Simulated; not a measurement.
**Si2B3: one candidate structure**

Aim: relax Si2B3 from this start, A-type sesquioxide type (P-3m1, No. 164), and see where it ends.

Program: an electronic-structure code. Level of theory: DFT r2SCAN, scalar-relativistic, plane waves, PAW. These are calculated values, not measurements.

### Step 1. The structure to begin with

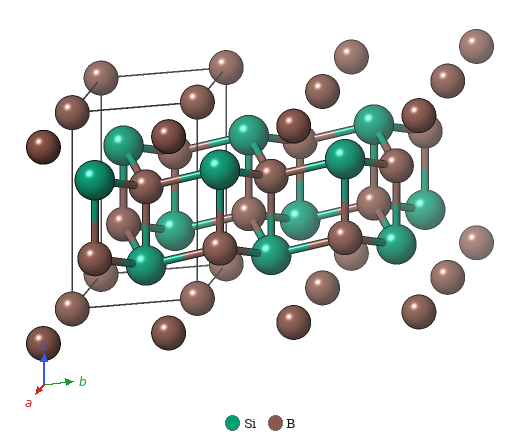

Start, viewed slightly off an axis; silicon teal, boron brown. 2×3×1 cells are drawn. Atoms on the faces are drawn again on the opposite ones.

Structure file:

```
CELL_PARAMETERS angstrom
3.29296 0.00000 0.00000
-1.64648 2.85178 0.00000
0.00000 0.00000 5.12331
ATOMIC_POSITIONS crystal
Si 0.33333 0.66667 0.24500
Si 0.66667 0.33333 0.75500
B 0.00000 0.00000 0.00000
B 0.33333 0.66667 0.64500
B 0.66667 0.33333 0.35500
```

### Step 2. Quick check of gap, pressure and forces

Contents of input.yaml:

```yaml
crystal:
  lattice:
    - [3.2929570163, 0.0, 0.0]
    - [-1.6464785082, 2.8517844297, 0.0]
    - [0.0, 0.0, 5.1233062208]
  atoms:
    - { symbol: Si, position: [0.3333333333, 0.6666666667, 0.245] }
    - { symbol: Si, position: [0.6666666667, 0.3333333333, 0.755] }
    - { symbol: B, position: [0.0, 0.0, 0.0] }
    - { symbol: B, position: [0.3333333333, 0.6666666667, 0.645] }
    - { symbol: B, position: [0.6666666667, 0.3333333333, 0.355] }
basis:
  ecutwfc: 500
kpoints:
  mp_grid: { grid: [6, 6, 4] }
hamiltonian:
  xc: r2scan
scf:
  occupations: { method: gaussian, width: 0.1 }
  lower_state_search: "off"
output:
  forces: true
  stress: true
  eigenvalues: true
```

Run with:

```sh
$ dft run input.yaml --threads 1 --pin off --max-ram 2560MiB --backend cpu --events-out ev --progress --plain --runs-dir out
```

Log (excerpt; [...] marks lines left out):

```text
[...]
SCF converged after 7 iterations
Free energy (F): -1741.993896 eV
[...]
E sigma→0 (E₀):  -1741.989050 eV
Entropy (-TS):   -0.009693 eV (-1.939 meV/atom)
Fermi energy:    11.037740 eV
[...]
--- Forces (eV/Å), atoms counted from 1 ---
  atom   1  Si    -0.00000000    -0.00000000    -2.39630543
  atom   2  Si     0.00000000     0.00000000     2.39630543
  atom   3  B      0.00000000    -0.00000000     0.00000000
  atom   4  B     -0.00000000    -0.00000000    -1.04548951
  atom   5  B      0.00000000     0.00000000     1.04548951
[...]
--- Stress (GPa, compression-positive) ---
        8.534450      -0.000000      -0.000000
       -0.000000       8.534450       0.000000
       -0.000000       0.000000      33.504566
  P = ⅓ Tr σ = 16.8578 GPa (168.578 kbar)
--- Band table (eV; the first three rows and the last of 24) ---
  k-point 0: bands = ["-5.5011", "-0.5902", "0.1896", "8.3501", "8.3501", "10.4716", "10.4716", "12.2136", "12.2136", "12.6387", "12.9177", "13.4947", "16.6712", "16.6712"]
[...]
```

Wall time 6 s (1 thread of Intel Xeon Platinum 8259CL at 2.50GHz (Skylake/Cascade Lake), shared host); peak memory 0.46 GiB.

Read-out: pressure 16.9 GPa, largest force 2.40 eV/Å, gap on this mesh none (metal). With stress or forces this large, a rough relaxation on a coarse mesh goes ahead of the careful one.

### Step 3. Rough relaxation on the coarse mesh

Edit input.yaml of step 2 so:

```diff
@@ -24 +24,6 @@
   eigenvalues: true
+relax:
+  adjacent_minimum: "off"
+  f_tol: 0.04
+  max_steps: 70
+  cell: { stress_tol: 0.4 }
```

Run with:

```sh
$ dft run input.yaml --threads 1 --pin off --max-ram 2560MiB --backend cpu --events-out ev --progress --plain --runs-dir out
```

Log:

```text
Warning: RAYON_NUM_THREADS=1 ignored (pool sized by the plan → 1); use --threads N
Engine: dft, x86_64-unknown-linux-gnu
Pseudopotentials: kind: paw
Pseudopotential: Si, paw, valence charge 4, recommended cutoff 500 eV (meta_gga), Si.paw
Pseudopotential: B, paw, valence charge 3, recommended cutoff 500 eV (meta_gga), B.paw
Functional definition: r2SCAN
  parameter k0 = 0.174
  parameter k1 = 0.065
  parameter a1 = 4.9479
  exchange = r2scan_x(k0 = k0, k1 = k1, a1 = a1)
  correlation = r2scan_c
Crystal: 5 atoms, lattice volume = 48.112 Å³
Basis set: ecut = 500 eV, 1207 PW (Γ), exchange–correlation on 100×100×160 points (64 copies of the dense FFT grid, shifted against one another)
Bands: 14, of which v1, the nominal top of the filled ones, is band 9 counted from 1 (8 counted from 0)
Symmetry: 12 space group operations
Space group: P-3m1 (ITA 164), of the structure as read, at distance tolerance 3.6e-5 Å
k-points: 24 of 144
Non-local potential: Si, projectors of the file, l = 0: 2, l = 1: 2, l = 2: 2
Non-local potential: B, projectors of the file, l = 0: 2, l = 1: 2, l = 2: 1
PAW form: soft (Blöchl's): semilocal exchange-correlation on the pseudo side does not see the compensation charge
PAW frozen core: Si, regenerated for the run's functional (the file was generated under x = pbe(κ = 0.804, μ = 0.2195149727645171), c = pbe(β = 0.06672455060314922))
PAW frozen core: B, regenerated for the run's functional (the file was generated under x = pbe(κ = 0.804, μ = 0.2195149727645171), c = pbe(β = 0.06672455060314922))
PAW one-centre angular grid: Si, 302 points (default); XC on 160 Gauss nodes
PAW one-centre angular grid: B, 302 points (default); XC on 160 Gauss nodes
Initial density: superposition of atomic densities (neutral atoms: chi_scale 0, normalization atom), corrected by the library's trained network
Initial wavefunctions: pseudopotential atomic-orbital guess
Functional: x = r2scan, c = r2scan; τ floored in thin density (d = 2e-4 eV/Å³)
SCF iter   1: F=-1741.967050 eV  HF=-1741.889797 eV  |F-HF|=7.73e-2  |Δ(HF+E_count)|=         —  Δρ=7.43e-3  dr2=3.86e-2  dr2_τ=2.48e-1  ethr=1.77e-3  ⟨swp⟩=6.3  Hψ=2299  notcnv=0
preconditioner: auto → none  [metal: Δε(μ)=0.061 eV  Ē_g=10.053 eV  σ=0.100 eV  W_gap=0.33  n_scr=8 (ndim 8)  ℏωp=22.1 eV  f_vac=0.000  D(μ)=1.95/eV (n_scr^D=22)  sad-step TF]
SCF iter   2: F=-1741.990711 eV  HF=-1741.994026 eV  |F-HF|=3.31e-3  |Δ(HF+E_count)|=   1.04e-1  Δρ=4.98e-3  dr2=1.12e-2  dr2_τ=1.03e-4  ethr=2.27e-4  ⟨swp⟩=2.0  Hψ=939  notcnv=0  defer=21
SCF iter   3: F=-1741.987437 eV  HF=-1741.995633 eV  |F-HF|=8.20e-3  |Δ(HF+E_count)|=   1.61e-3  Δρ=2.27e-3  dr2=9.54e-3  dr2_τ=1.25e-4  ethr=6.60e-5  ⟨swp⟩=2.1  Hψ=616  notcnv=0  defer=21
SCF iter   4: F=-1741.993735 eV  HF=-1741.993795 eV  |F-HF|=6.01e-5  |Δ(HF+E_count)|=   1.84e-3  Δρ=8.92e-4  dr2=3.87e-4  dr2_τ=1.57e-5  ethr=5.61e-5  ⟨swp⟩=2.4  Hψ=529  notcnv=0  defer=21
SCF iter   5: F=-1741.993887 eV  HF=-1741.993870 eV  |F-HF|=1.74e-5  |Δ(HF+E_count)|=   7.51e-5  Δρ=2.45e-4  dr2=1.68e-5  dr2_τ=3.87e-7  ethr=2.28e-6  ⟨swp⟩=2.4  Hψ=586  notcnv=0  defer=21
SCF iter   6: F=-1741.993895 eV  HF=-1741.993894 eV  |F-HF|=1.37e-6  |Δ(HF+E_count)|=   2.41e-5  Δρ=9.42e-5  dr2=3.35e-6  dr2_τ=1.51e-7  ethr=9.91e-8  ⟨swp⟩=2.3  Hψ=526  notcnv=0  defer=21
SCF iter   7: F=-1741.993896 eV  HF=-1741.993896 eV  |F-HF|=1.65e-8  |Δ(HF+E_count)|=   2.32e-6  Δρ=7.86e-6  dr2=2.06e-8  dr2_τ=2.53e-10  ethr=5.88e-10  ⟨swp⟩=7.2  Hψ=1825  notcnv=0
SCF 1 converged in 7 iterations: F = -1741.993896 eV  dr2 = 2.06e-8
relax step   1: F+E_penalty+E_count = -1741.99389638 eV  Δ(F+E_penalty+E_count) = +0.000e0 eV  max|allowed force component| = 2.396e0 eV/Å  Δτ_max = 0.0000 Å  P = +16.858 GPa  Ω = 48.112 Å³  (7 SCF iters, dr2 threshold 1.00e-7 eV, accepted)
Crystal: 5 atoms, lattice volume = 49.870 Å³
Basis set: ecut = 500 eV, 1273 PW (Γ), exchange–correlation on 100×100×160 points (64 copies of the dense FFT grid, shifted against one another)
Initial density: handed on by an earlier stage of this run
Initial wavefunctions: those handed on with the density
iter 1 solved again at ethr=4.62e-4 eV; its pass at ethr=3.10e-3 eV (dr2=7.85e-2 eV) is discarded
SCF iter   1: F=-1742.670771 eV  HF=-1742.698653 eV  |F-HF|=2.79e-2  |Δ(HF+E_count)|=         —  Δρ=9.73e-3  dr2=7.32e-2  dr2_τ=1.74e-2  ethr=4.62e-4  ⟨swp⟩=1.0  Hψ=2649  notcnv=0
preconditioner: auto → none  [metal: Δε(μ)=0.079 eV  Ē_g=9.883 eV  σ=0.100 eV  W_gap=0.42  n_scr=8 (ndim 8)  ℏωp=21.7 eV  f_vac=0.000  D(μ)=1.84/eV (n_scr^D=22)]
SCF iter   2: F=-1742.653502 eV  HF=-1742.722105 eV  |F-HF|=6.86e-2  |Δ(HF+E_count)|=   2.35e-2  Δρ=6.93e-3  dr2=8.17e-2  dr2_τ=1.85e-3  ethr=4.30e-4  ⟨swp⟩=2.4  Hψ=700  notcnv=0
SCF iter   3: F=-1742.706944 eV  HF=-1742.707424 eV  |F-HF|=4.80e-4  |Δ(HF+E_count)|=   1.47e-2  Δρ=3.66e-3  dr2=5.25e-3  dr2_τ=6.33e-5  ethr=4.30e-4  ⟨swp⟩=2.0  Hψ=650  notcnv=0  defer=1
SCF iter   4: F=-1742.708174 eV  HF=-1742.708100 eV  |F-HF|=7.45e-5  |Δ(HF+E_count)|=   6.76e-4  Δρ=9.01e-4  dr2=2.24e-4  dr2_τ=4.98e-6  ethr=3.09e-5  ⟨swp⟩=2.0  Hψ=609  notcnv=0  defer=1
SCF iter   5: F=-1742.708197 eV  HF=-1742.708193 eV  |F-HF|=3.34e-6  |Δ(HF+E_count)|=   9.33e-5  Δρ=1.31e-4  dr2=4.18e-6  dr2_τ=1.45e-7  ethr=1.32e-6  ⟨swp⟩=2.0  Hψ=515  notcnv=0  defer=1
SCF iter   6: F=-1742.708197 eV  HF=-1742.708197 eV  |F-HF|=2.33e-7  |Δ(HF+E_count)|=   3.60e-6  Δρ=2.95e-5  dr2=2.37e-7  dr2_τ=2.83e-9  ethr=2.94e-9  ⟨swp⟩=7.9  Hψ=1788  notcnv=0
SCF 2 converged in 6 iterations: F = -1742.708197 eV  dr2 = 2.37e-7
relax step   2: F+E_penalty+E_count = -1742.70819703 eV  Δ(F+E_penalty+E_count) = -7.143e-1 eV  max|allowed force component| = 1.880e0 eV/Å  Δτ_max = 0.0754 Å  P = +6.581 GPa  Ω = 49.870 Å³  energy of the carried Pulay correction = -1.677e-4 eV  (6 SCF iters, dr2 threshold 5.00e-7 eV, accepted)
Crystal: 5 atoms, lattice volume = 50.848 Å³
Basis set: ecut = 500 eV, 1299 PW (Γ), exchange–correlation on 100×100×160 points (64 copies of the dense FFT grid, shifted against one another)
SCF iter   1: F=-1743.573459 eV  HF=-1743.959919 eV  |F-HF|=3.86e-1  |Δ(HF+E_count)|=         —  Δρ=2.39e-2  dr2=5.72e-1  dr2_τ=7.02e-2  ethr=3.10e-3  ⟨swp⟩=6.5  Hψ=2202  notcnv=0
preconditioner: auto → Kerker (q_TF=auto, 2.273 Å⁻¹)  [metal: Δε(μ)=0.053 eV  Ē_g=10.037 eV  σ=0.100 eV  W_gap=0.27  n_scr=10 (ndim 8)  ℏωp=21.5 eV  f_vac=0.000  D(μ)=0.99/eV (n_scr^D=2)]
SCF iter   2: F=-1743.821953 eV  HF=-1743.894600 eV  |F-HF|=7.26e-2  |Δ(HF+E_count)|=   6.53e-2  Δρ=1.16e-2  dr2=1.13e-1  dr2_τ=1.34e-3  ethr=3.10e-3  ⟨swp⟩=1.9  Hψ=685  notcnv=0  defer=5
preconditioner: auto → none  [insulator: Δε(μ)=0.107 eV  Ē_g=10.040 eV  σ=0.100 eV  W_gap=0.53  n_scr=10 (ndim 8)  ℏωp=21.5 eV  f_vac=0.000  D(μ)=0.56/eV (n_scr^D=2)  ε∞_Penn≈5.6]
SCF iter   3: F=-1743.870224 eV  HF=-1743.871950 eV  |F-HF|=1.73e-3  |Δ(HF+E_count)|=   2.26e-2  Δρ=1.80e-3  dr2=2.98e-3  dr2_τ=6.04e-5  ethr=6.66e-4  ⟨swp⟩=2.9  Hψ=646  notcnv=0  defer=31
SCF iter   4: F=-1743.871339 eV  HF=-1743.871941 eV  |F-HF|=6.01e-4  |Δ(HF+E_count)|=   9.61e-6  Δρ=6.01e-4  dr2=7.09e-4  dr2_τ=1.15e-5  ethr=1.75e-5  ⟨swp⟩=2.1  Hψ=526  notcnv=0  defer=31
SCF iter   5: F=-1743.871809 eV  HF=-1743.871824 eV  |F-HF|=1.53e-5  |Δ(HF+E_count)|=   1.16e-4  Δρ=1.75e-4  dr2=3.04e-5  dr2_τ=6.41e-7  ethr=4.17e-6  ⟨swp⟩=2.1  Hψ=511  notcnv=0  defer=31
SCF iter   6: F=-1743.871827 eV  HF=-1743.871827 eV  |F-HF|=1.41e-7  |Δ(HF+E_count)|=   2.34e-6  Δρ=5.92e-5  dr2=2.00e-6  dr2_τ=3.27e-8  ethr=1.79e-7  ⟨swp⟩=2.6  Hψ=499  notcnv=0  defer=31
SCF iter   7: F=-1743.871827 eV  HF=-1743.871827 eV  |F-HF|=2.44e-8  |Δ(HF+E_count)|=   7.26e-7  Δρ=1.23e-5  dr2=6.47e-8  dr2_τ=6.03e-10  ethr=2.94e-9  ⟨swp⟩=9.9  Hψ=1901  notcnv=0
SCF 3 converged in 7 iterations: F = -1743.871827 eV  dr2 = 6.47e-8
relax step   3: F+E_penalty+E_count = -1743.87182748 eV  Δ(F+E_penalty+E_count) = -1.164e0 eV  max|allowed force component| = 2.891e0 eV/Å  Δτ_max = 0.1408 Å  P = -8.403 GPa  Ω = 50.848 Å³  energy of the carried Pulay correction = -2.584e-4 eV  (7 SCF iters, dr2 threshold 5.00e-7 eV, accepted)
[... 12 lines left out ...]
relax step   4: F+E_penalty+E_count = -1745.15803335 eV  Δ(F+E_penalty+E_count) = -1.286e0 eV  max|allowed force component| = 2.641e0 eV/Å  Δτ_max = 0.1778 Å  P = -16.345 GPa  Ω = 50.625 Å³  energy of the carried Pulay correction = -2.378e-4 eV  (7 SCF iters, dr2 threshold 5.00e-7 eV, accepted)
[... 11 lines left out ...]
relax step   5: F+E_penalty+E_count = -1745.94805949 eV  Δ(F+E_penalty+E_count) = -7.900e-1 eV  max|allowed force component| = 2.025e-1 eV/Å  Δτ_max = 0.1948 Å  P = -5.461 GPa  Ω = 47.991 Å³  energy of the carried Pulay correction = +1.179e-5 eV  (7 SCF iters, dr2 threshold 5.00e-7 eV, accepted)
[... 11 lines left out ...]
relax step   6: F+E_penalty+E_count = -1746.04487121 eV  Δ(F+E_penalty+E_count) = -9.681e-2 eV  max|allowed force component| = 5.448e-1 eV/Å  Δτ_max = 0.0223 Å  P = -1.481 GPa  Ω = 47.221 Å³  energy of the carried Pulay correction = +8.735e-5 eV  (6 SCF iters, dr2 threshold 5.00e-7 eV, accepted)
[... 11 lines left out ...]
relax step   7: F+E_penalty+E_count = -1746.06159254 eV  Δ(F+E_penalty+E_count) = -1.672e-2 eV  max|allowed force component| = 4.363e-2 eV/Å  Δτ_max = 0.0135 Å  P = -0.478 GPa  Ω = 46.638 Å³  energy of the carried Pulay correction = +1.454e-4 eV  (6 SCF iters, dr2 threshold 5.00e-7 eV, accepted)
[... 8 lines left out ...]
relax step   8: F+E_penalty+E_count = -1746.06224422 eV  Δ(F+E_penalty+E_count) = -6.517e-4 eV  max|allowed force component| = 3.244e-2 eV/Å  Δτ_max = 0.0042 Å  P = -0.281 GPa  Ω = 46.505 Å³  energy of the carried Pulay correction = +1.587e-4 eV  (4 SCF iters, dr2 threshold 5.00e-7 eV, accepted)
[... 8 lines left out ...]
relax step   9: F+E_penalty+E_count = -1746.06246003 eV  Δ(F+E_penalty+E_count) = -2.158e-4 eV  max|allowed force component| = 4.185e-3 eV/Å  Δτ_max = 0.0031 Å  P = -0.002 GPa  Ω = 46.382 Å³  energy of the carried Pulay correction = +1.711e-4 eV  (4 SCF iters, dr2 threshold 4.76e-7 eV, accepted)
Basis set: ecut = 500 eV, 1185 PW (Γ), exchange–correlation on 96×96×180 points (64 copies of the dense FFT grid, shifted against one another)
Initial wavefunctions: pseudopotential atomic-orbital guess (no wavefunctions were taken with the density)
iter 1 solved again at ethr=6.01e-8 eV; its pass at ethr=3.10e-3 eV (dr2=1.02e-5 eV) is discarded
SCF iter   1: F=-1746.063195 eV  HF=-1746.063179 eV  |F-HF|=1.58e-5  |Δ(HF+E_count)|=         —  Δρ=1.38e-4  dr2=9.37e-7  dr2_τ=3.50e-6  ethr=6.01e-8  ⟨swp⟩=3.4  Hψ=3309  notcnv=0
preconditioner: auto → none  [metal: Δε(μ)=0.084 eV  Ē_g=11.452 eV  σ=0.100 eV  W_gap=0.44  n_scr=4 (ndim 8)  ℏωp=22.5 eV  f_vac=0.000  D(μ)=1.02/eV (n_scr^D=2)]
SCF iter   2: F=-1746.063195 eV  HF=-1746.063191 eV  |F-HF|=3.88e-6  |Δ(HF+E_count)|=   1.16e-5  Δρ=7.24e-5  dr2=2.65e-7  dr2_τ=1.04e-7  ethr=5.51e-9  ⟨swp⟩=2.0  Hψ=534  notcnv=0
SCF iter   3: F=-1746.063195 eV  HF=-1746.063195 eV  |F-HF|=2.21e-7  |Δ(HF+E_count)|=   4.18e-6  Δρ=1.32e-5  dr2=2.81e-7  dr2_τ=5.06e-9  ethr=1.56e-9  ⟨swp⟩=2.0  Hψ=535  notcnv=0
SCF iter   4: F=-1746.063195 eV  HF=-1746.063195 eV  |F-HF|=5.25e-9  |Δ(HF+E_count)|=   4.38e-8  Δρ=3.37e-6  dr2=2.23e-9  dr2_τ=1.29e-10  ethr=1.88e-11  ⟨swp⟩=4.9  Hψ=1699  notcnv=0
SCF 10 converged in 4 iterations: F = -1746.063195 eV  dr2 = 2.23e-9
relax step  10: F+E_penalty+E_count = -1746.06319521 eV  Δ(F+E_penalty+E_count) = -7.352e-4 eV  max|allowed force component| = 3.733e-3 eV/Å  Δτ_max = 0.0000 Å  P = +0.031 GPa  Ω = 46.382 Å³  stress off target by 3.72e-2 GPa  SCF on the basis re-selected at this cell (its energy is not comparable with the rows above)  (4 SCF iters)
basis re-selected at this cell: Δ(F+E_penalty+E_count) = -7.352e-4 eV, ΔP = +0.034 GPa vs the last step (what re-selecting the basis moved, of the pressure what is left beyond the Pulay correction that the steps carried, after the strain that the cell walked since its last selection, with what the two solves' SCF thresholds leave and, on support functions, any second-order correction that the steps lacked; it is no measure of the basis error at this ecutwfc). The dense FFT grid was sized anew with the basis: this SCF ran on 24×24×45 points, the steps before it on 25×25×40, so part of this shift can come from that change (see relax.cell in the input reference). This SCF's stress stands 3.72e-2 GPa from its target on what of the cell is left free (relax.cell.stress_tol is 4.00e-1 GPa) and its largest allowed force component is 3.73e-3 eV/Å (relax.f_tol is 4.00e-2 eV/Å): within both
SCF converged after 4 iterations
Free energy (F): -1746.063195 eV
Harris-Foulkes:  -1746.063195 eV  (|F-HF|=5.25e-9)
Internal energy: -1746.058078 eV  (E = F + TS)
E sigma→0 (E₀):  -1746.060637 eV
Entropy (-TS):   -0.005117 eV (-1.023 meV/atom)
Fermi energy:    11.198005 eV
--- Per-component energies (eV) ---
  E_band       = 77.326991
  E_kinetic    = 238.004642
  E_local      = -45.725734  (includes V_loc(G=0)·N_el)
  E_nonlocal   = 79.936349
  E_hartree    = 18.680382
  E_xc         = -200.942474
  E_vxc        = -229.370700  (∫ρ·V_xc dr)
  E_paw        = -1278.831863  (= ΣΔE_a)
  E_vpaw       = -13.196439  (= ΣTr[D̂ρ^β])
  E_aug_tail   = 0.000004  (compensation charges beyond the density's cutoff)
  E_vtau       = 10.318078  (kinetic-family band-sum trace: ∫τ·v_τ [+ j·A + Jᵃ·Aᵃ] dr)
  E_ewald      = -556.971193
  E_core_change = -0.208192  (= ΣΔE_core)
  E_smearing   = -0.005117  (= −TS)
  E_closure    = 0.000000  (closes the sum)
  Σ components = -1746.063195   (vs F -1746.063195, Δ=0.00e0)
--- Forces (eV/Å), atoms counted from 1 ---
  atom   1  Si    -0.00000000    -0.00000000    -0.00373310
  atom   2  Si     0.00000000     0.00000000     0.00373310
  atom   3  B      0.00000000    -0.00000000     0.00000000
  atom   4  B     -0.00000000    -0.00000000    -0.00092160
  atom   5  B      0.00000000     0.00000000     0.00092160
  max |Σ_I F_I| component: 1.39e-16 eV/Å
--- Stress (GPa, compression-positive) ---
        0.037211      -0.000000       0.000000
        0.000000       0.037211       0.000000
        0.000000       0.000000       0.019512
  P = ⅓ Tr σ = 0.0313 GPa (0.313 kbar)
--- Band table (eV; the first three rows and the last of 24) ---
  k-point 0: bands = ["-5.2985", "-1.4834", "-0.6071", "8.9136", "10.4789", "10.4789", "11.6104", "11.6104", "13.3887", "16.3825", "16.3825", "17.4823", "17.9339", "17.9339"]
  k-point 1: bands = ["-5.0433", "-2.8983", "1.2802", "6.9941", "10.5118", "10.5118", "11.6555", "11.6555", "15.2867", "15.7920", "15.7920", "17.4503", "17.4835", "17.4835"]
  k-point 2: bands = ["-4.4696", "-3.9762", "3.5281", "4.5033", "10.5458", "10.5458", "11.7038", "11.7038", "15.3822", "15.3822", "17.0696", "17.1456", "17.1456", "17.2180"]
  k-point 23: bands = ["1.1780", "1.1780", "2.1444", "2.4232", "2.4232", "3.9008", "8.8018", "8.8018", "9.1549", "12.5219", "12.5219", "14.6089", "21.0251", "21.0251"]
--- Relaxed structure (9 steps of the walk, 9 accepted, 1 SCFs on fresh bases) ---
  F+E_penalty+E_count = -1746.06319521 eV   max|allowed force component| = 3.733e-3 eV/Å   (the final SCF, on the basis selected at the relaxed cell)
  cell:  # Å, volume = 46.3818 Å³
    - [3.058091114313032, 2.6808581424285807e-11, 8.398894316235172e-33]
    - [-1.529045557179733, 2.6483845920691436, -7.823690899320698e-33]
    - [1.306731526870669e-32, -6.511049822469768e-33, 5.726859964309898]
  atoms:
    - { symbol: Si, position: [0.33333333333333326, 0.6666666666666665, 0.1902448772457316] }
    - { symbol: Si, position: [0.6666666666666665, 0.3333333333333333, 0.809755122754268] }
    - { symbol: B, position: [-5.637516803313542e-35, 3.151596235828683e-35, 1.0835025048061599e-18] }
    - { symbol: B, position: [0.33333333333333326, 0.6666666666666665, 0.5313225956277876] }
    - { symbol: B, position: [0.6666666666666665, 0.3333333333333333, 0.46867740437221206] }
```

It took 55 s on 1 thread of Intel Xeon Platinum 8259CL at 2.50GHz (Skylake/Cascade Lake), shared host; peak memory 0.49 GiB.

Relaxation path:

| step | energy from step 1 (eV/cell) | largest force component (eV/Å) | pressure (GPa) | volume (Å³) |
| --- | --- | --- | --- | --- |
| 1 | 0.0000 | 2.3963 | 16.86 | 48.11 |
| 2 | -0.7143 | 1.8800 | 6.58 | 49.87 |
| 3 | -1.8779 | 2.8906 | -8.40 | 50.85 |
| 4 | -3.1641 | 2.6409 | -16.35 | 50.62 |
| 5 | -3.9542 | 0.2025 | -5.46 | 47.99 |
| 6 | -4.0510 | 0.5448 | -1.48 | 47.22 |
| 7 | -4.0677 | 0.0436 | -0.48 | 46.64 |
| 8 | -4.0683 | 0.0324 | -0.28 | 46.51 |
| 9 | -4.0686 | 0.0042 | 0.00 | 46.38 |
| 10 | -4.0693 | 0.0037 | 0.03 | 46.38 |

Step 1 is the start. Step 10 repeats the geometry before it on a plane-wave basis chosen anew for that cell, so its energy need not be comparable with the rows above.

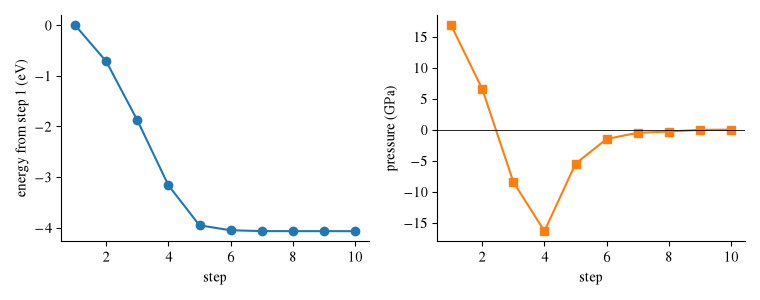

Energy and pressure along the relaxation.

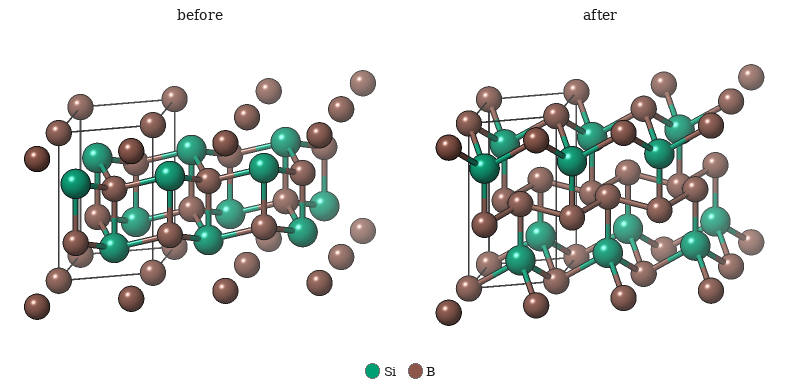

Before and after, at one scale.

|  | before | after | change |
| --- | --- | --- | --- |
| a (Å) | 3.293 | 3.058 | -7.1 % |
| b (Å) | 3.293 | 3.058 | -7.1 % |
| c (Å) | 5.123 | 5.727 | +11.8 % |
| volume (Å³/atom) | 9.62 | 9.28 | -3.6 % |
| shortest distance (Å) | 1.983 | 1.802 | -9.1 % |
| space group (0.01 Å) | P-3m1 | P-3m1 | same |

The run keeps the 12 symmetry operations of the start, so it could not have lowered the symmetry.

(Part 1 of 2 ends here.)
